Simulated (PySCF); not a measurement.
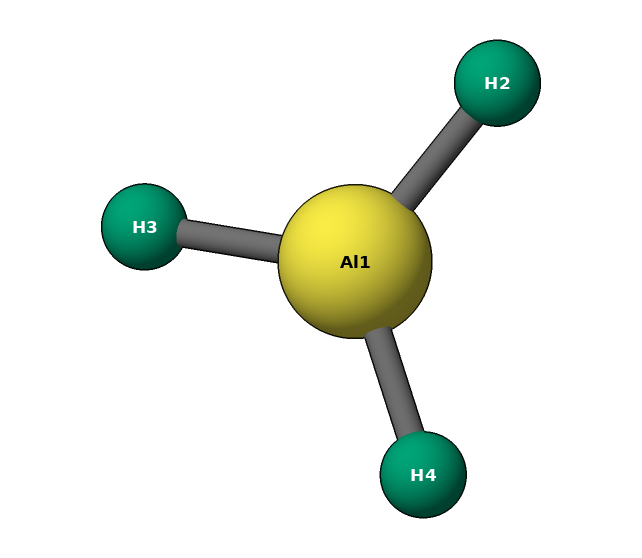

The geometry was computed by an optimisation with PBE0-D3(BJ)/def2-TZVP. No frequency run is at hand to confirm it as a minimum. Method: GIAO WP04/pcSseg-2 NMR shielding, non-relativistic, IEF-PCM chloroform (PySCF 2.14.0). Principal shieldings σ11 ≤ σ22 ≤ σ33, span Ω = σ33 − σ11, skew κ = 3(σiso − σ22)/Ω.

Give the shielding tensors of the Al atoms.

```
atom    σ11    σ22    σ33   σiso     Ω     κ
 Al1  303.4  303.6  397.2  334.7  93.8  1.00
```

Shieldings and span in ppm.

Cost: the WP04/pcSseg-2 NMR shielding run behind this (4 atoms in its input) took 1.9 s of wall time on one thread of Arm Neoverse N1, with a peak memory of 0.33 GiB. The host was shared with other jobs, which can slow a run.
